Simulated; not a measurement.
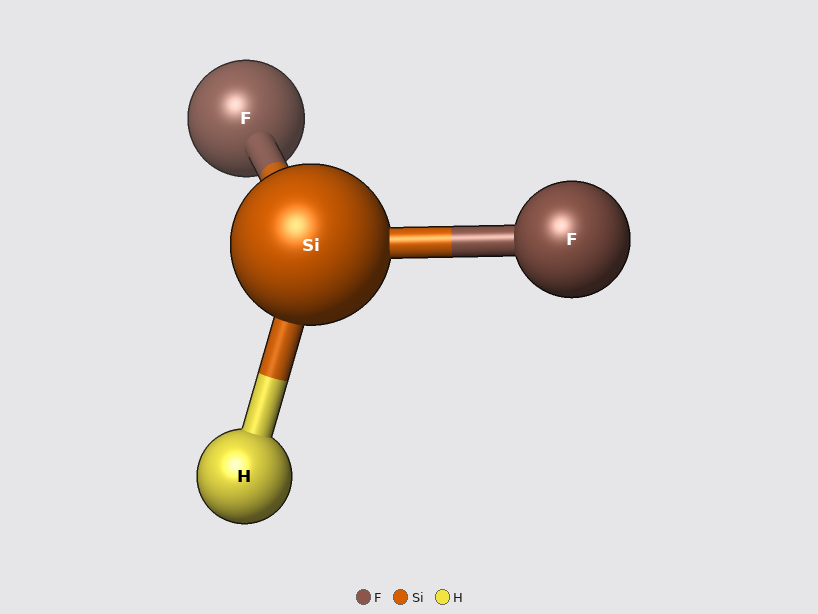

The species is neutral and a spin doublet. The geometry was computed by an optimisation with PBE-D4/def2-SVP. No frequency run is at hand to confirm it as a minimum. Properties computed with UKS PBE-D4/def2-SVP.

**Give the ⟨S²⟩ of the determinant at this level.**

0.752.

**What is the dipole moment?**

1.40 D.

The run behind this (4 atoms in its input) took 18 s of wall time on 2 threads of Arm Neoverse V1. The host was shared, so the time is rough. The program was a development build.
